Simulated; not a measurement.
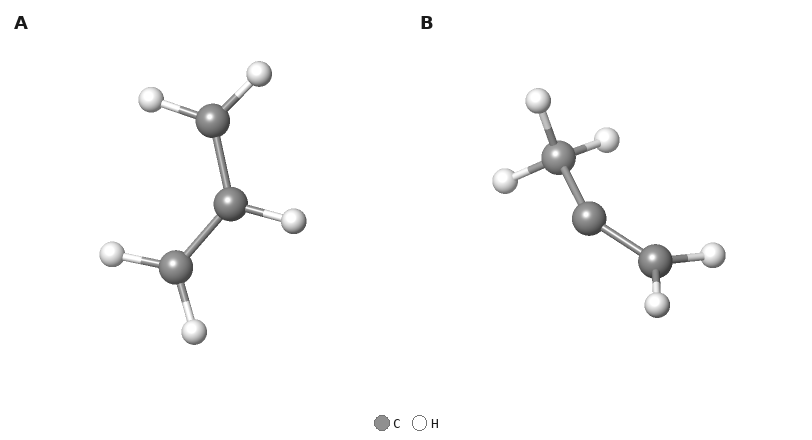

2 stationary structures of one formula. The species is neutral and a spin doublet. Geometries: PBE-D4/def2-SVP. Electronic energies: PBE-D4/def2-SVP, without zero-point energy. No frequency run is at hand to confirm each as a minimum. Each is one conformer, not always the lowest.

**Which is lowest in energy, and by how much?**

A is lowest (C2v); B lies 82.2 kJ/mol above it (Cs).

Of two timed runs behind this (inputs of 8 atoms), the shorter took 9.5 s of wall time and the longer 21 s, on 2 threads of Arm Neoverse V2. The hosts were shared with other jobs. The program was a development build.
